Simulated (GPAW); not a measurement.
# Where the electrons go in Al

Al in the cubic space group Fm3̄m; a = 4.050 Å. The map shows the electron density less that of free, spherical, neutral atoms set at the same places, in a plane through an Al atom and its nearest neighbour. It comes from a density by PBE in GPAW (a 900 eV cutoff and 21 × 21 × 21 k-points). Red marks more electrons than in the free atoms, blue fewer; grey discs hide the 0.65 Å about each nucleus in or near the plane.

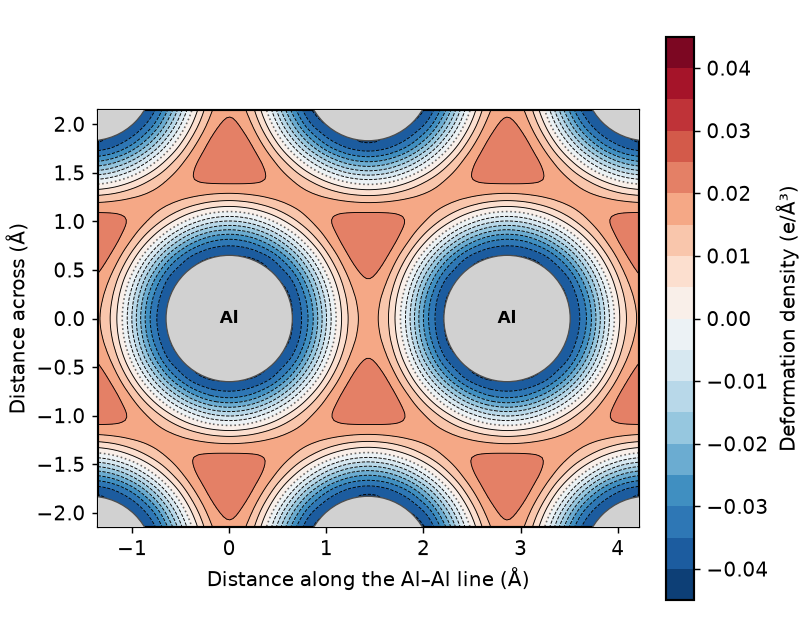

The two atoms are 2.86 Å apart, and the deformation density between them is highest about halfway, at 0.019 e/Å³. There is no strong ridge between the nuclei, as is usual for metals, whose bonding electrons are spread over the whole crystal. In the whole cell, more than half an ångström from the nuclei, the deformation density runs from −0.048 to 0.037 e/Å³.

Values given without a source come from calculations.

The run (GPAW, SCF and density, PBE, Al, 1 atom, k-mesh 21×21×21, cutoff 900 eV) took 7.4 s on 4 MPI ranks of Arm Neoverse V1, shared host.
